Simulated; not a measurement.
GePH7: several calculations on one system

Part 1: Relaxation

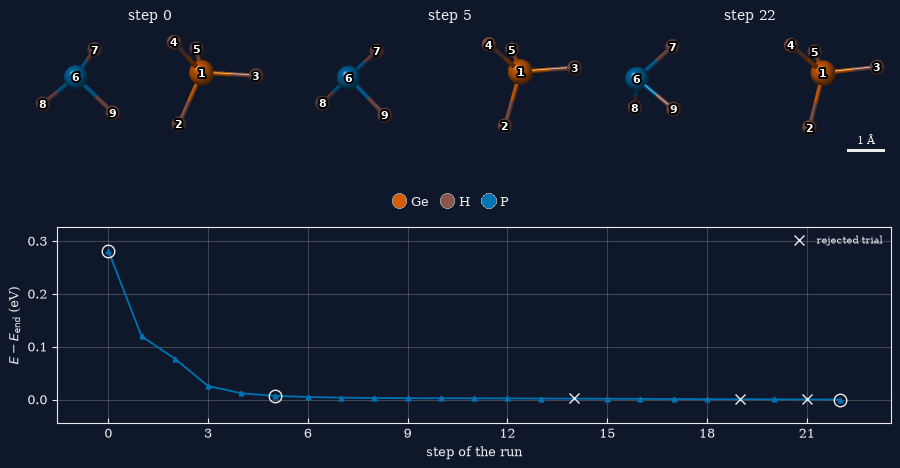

Frames of a relaxation of GePH7, marked on the history of the run. The picture is a ball-and-stick view, seen at a tilt.

The run was meant to prepare an end point of a later path (reaction) calculation, from a guessed geometry; whether the relaxed structure still is that end point isn't judged here.

Theory: RKS revPBE/def2-SVP.

Input file:
```yaml
crystal:
  periodic: [false, false, false]
  atoms:
    - { symbol: Ge, position_ang: [0.311943, -0.008903, -0.145802] }
    - { symbol: H, position_ang: [0.292389, -0.077076, 1.403671] }
    - { symbol: H, position_ang: [1.767505, 0.161743, -0.670282] }
    - { symbol: H, position_ang: [-0.551143, 1.193516, -0.606204] }
    - { symbol: H, position_ang: [-0.281391, -1.328589, -0.706816] }
    - { symbol: P, position_ang: [-2.825666, 0.236525, 1.350128] }
    - { symbol: H, position_ang: [-2.817285, -0.882633, 0.436938] }
    - { symbol: H, position_ang: [-3.481835, -0.544338, 2.382673] }
    - { symbol: H, position_ang: [-1.520317, -0.062345, 1.845493] }
basis:
  gaussian: { orbitals: def2-SVP }
hamiltonian:
  xc: revpbe
relax:
  f_tol: 0.03
  max_steps: 50
```

Launched with:
```bash
dft run input.yaml --threads 2 --pin off --max-ram 3072MiB --backend cpu --events-out ev --progress --plain --runs-dir out
```

> What happens along the run?

After 19 accepted moves (22 points after the start) the energy has fallen by 0.282 eV. The largest force component goes from 0.72 to 0.025 eV/Å. The line search rejected the trial steps at points 14, 19, 21 of the run, counted from 0. The forces were under the threshold at step 12 (counted from 0), but the run went on from there. The atom that moves furthest after the best rigid fit is H9 (1.17 Å). By element the largest moves are H 1.17 Å, P 1.10 Å, Ge 0.59 Å. Near-neighbour distances that change, for instance: Ge1–P6 3.485 → 5.169 Å, P6–H9 1.428 → 1.443 Å, P6–H8 1.451 → 1.443 Å, Ge1–H3 1.557 → 1.551 Å. Cost: 28 s on 2 threads of Arm Neoverse V1 (shared host), peak memory 0.12 GiB. From step 0 to 5: P and H atoms move most (0.78 Å), energy −0.275 eV. From step 5 to 22: H atoms move most (0.49 Å), energy −0.007 eV.

Part 2: Relaxation

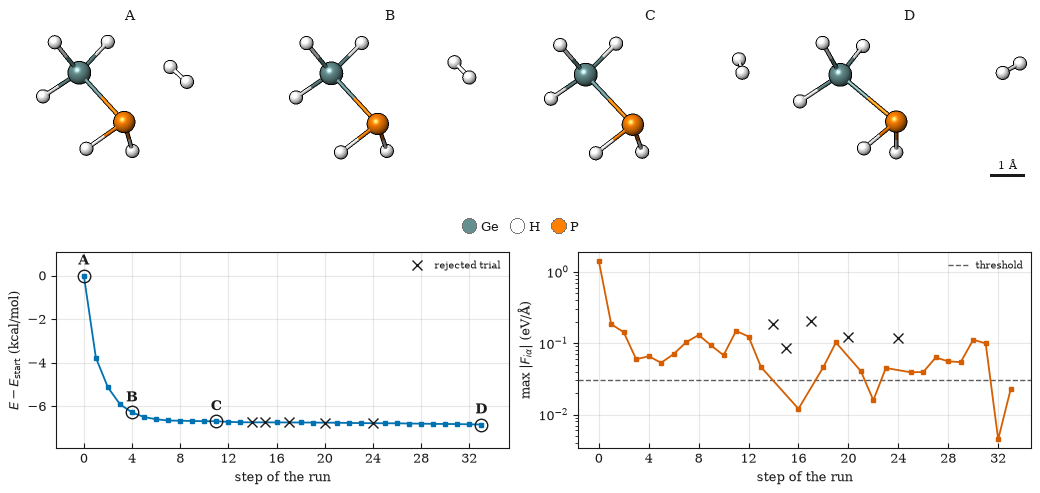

Frames of a relaxation of GePH7, marked on the history of the run. A ball-and-stick model, seen at a tilt.

The run was meant to prepare an end point of a later path (reaction) calculation, from a guessed geometry; whether the relaxed structure still is that end point isn't judged here.

Theory: RKS revPBE/def2-SVP. Settings: no spin polarisation; force threshold 0.03 eV/Å; at most 50 steps.

Question: Describe the path.

Answer: After 28 accepted moves (33 points after the start) the energy has fallen by 6.84 kcal/mol. Largest force component: 1.4 eV/Å at the start, 0.023 eV/Å at the end. The line search rejected the trial steps at points 14, 15, 17, 20, 24 of the run, counted from 0. The forces were under the threshold at step 16 (counted from 0), but the run went on from there. The largest move after the best rigid fit is that of an H atom, 2.07 Å. By element the largest moves are H 2.07 Å, Ge 0.57 Å, P 0.30 Å. Some distances before and after: Ge–P 2.294 → 2.362 Å, H–H 0.722 → 0.767 Å. Bond angles that change, for instance: H–Ge–P 111.1° → 107.9°. From step 0 to 4: an H atom moves most (0.78 Å), energy −6.29 kcal/mol. From step 4 to 11: an H atom moves most (0.78 Å), energy −0.41 kcal/mol. From step 11 to 33: an H atom moves most (0.68 Å), energy −0.15 kcal/mol.

Part 3: Path

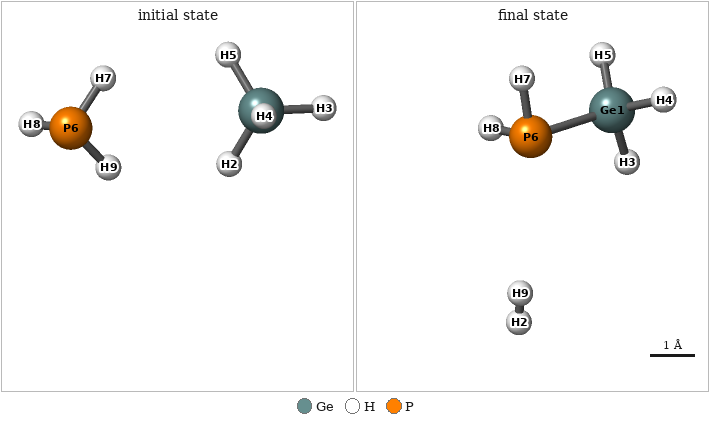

The two relaxed end points of a path for GePH₇, made up at the start of GeH$_{4}$ and PH$_{3}$. A ball-and-stick model, seen at a tilt.

These are results of an electronic-structure code, RKS revPBE/def2-SVP, not measurements.

Run with 7 movable images; climbing image; force threshold 0.03 eV/Å; iteration limit 60.

Start:
```xyz
9

Ge    0.8523   -0.0533   -0.3851
H     1.1111   -0.1172    1.1429
H     2.1973    0.1505   -1.1299
H    -0.0975    1.1321   -0.6990
H     0.1967   -1.3787   -0.8534
P    -3.8125    0.1070    1.8347
H    -3.3600   -0.5071    0.6102
H    -3.7199   -1.1371    2.5604
H    -2.4733    0.4917    2.2091
```

End:
```xyz
9

Ge   -0.5419   -0.3326   -0.8702
H     0.0548    0.9889    4.3114
H     0.8254   -0.3595   -0.1319
H    -0.5866    0.9085   -1.8047
H    -0.6862   -1.6234   -1.7276
P    -2.2387   -0.0805    0.7538
H    -3.3001   -0.3645   -0.1820
H    -2.1534   -1.4568    1.1795
H    -0.4792    1.0079    3.7615
```

> Predict the minimum-energy path and its barrier.

Forward barrier 2.98 eV, backward barrier 2.96 eV, with image 4 at the top; the reaction energy is +0.02 eV. Breaking: Ge1–H2 (1.55 → 1.84 at the top → 5.38 Å), P6–H9 (1.44 → 1.83 at the top → 3.65 Å). Forming: Ge1–P6 (5.17 → 2.92 at the top → 2.36 Å), H2–H9 (3.79 → 1.08 at the top → 0.77 Å). The band converged in 31 iterations. The largest component of the band force went from 6.1 to 0.027 eV/Å. The climbing image converged on the top of the path. Its vibrational analysis gives one imaginary mode (1686i cm⁻¹), as a transition state must have.

Energies of the converged images:

| image | path (Å) | E (eV) |
| --- | --- | --- |
| 0 | 0.00 | 0.000 |
| 1 | 1.64 | -0.003 |
| 2 | 3.27 | 0.002 |
| 3 | 4.91 | 0.173 |
| 4 | 6.55 | 2.985 |
| 5 | 8.06 | 0.235 |
| 6 | 9.58 | 0.030 |
| 7 | 11.09 | 0.023 |
| 8 | 12.60 | 0.025 |

The geometry at the top of the path:

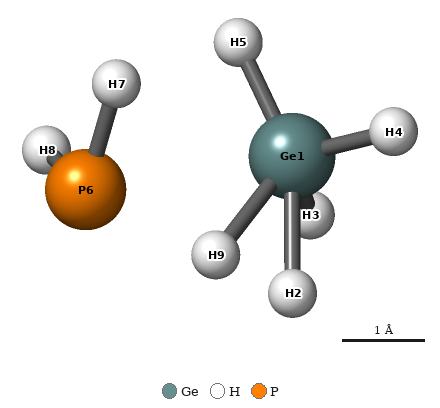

Limits of the set-up: the start holds two separate molecules, 3.8 Å apart at their closest, whose relative position is a soft coordinate and is computed without a dispersion correction.

The run took 4.8 min on 2 threads of Arm Neoverse V1, with other jobs on the host, peak memory 0.12 GiB.
